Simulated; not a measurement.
# Electrostatic potential of five layers of arsenene

Five layers of arsenene between vacuum on both sides (PBE, 12 × 12 k-points in the plane). The curve is the electrostatic potential energy of an electron, averaged over planes parallel to the surface; zero is the Fermi level.

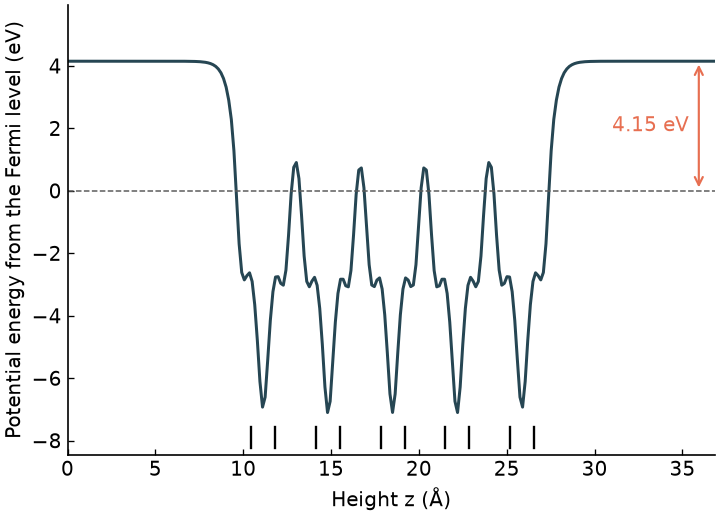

Away from the layers the potential is flat, and its height above the Fermi level is the work function: 4.15 eV on both faces. The ticks at the foot mark the ten atomic layers, 16.1 Å from the first to the last. Near the atoms the curve depends on how their cores are smoothed; only its flat parts count here. The sheet is a model: the run doesn't tell whether it can be made.

Values given without a source come from calculations.

Run time: 2 min on 4 threads of Arm Neoverse V1, shared host (SCF, bands and DOS, PBE, As, 10 atoms, k-mesh 12×12×1, cutoff 420 eV).
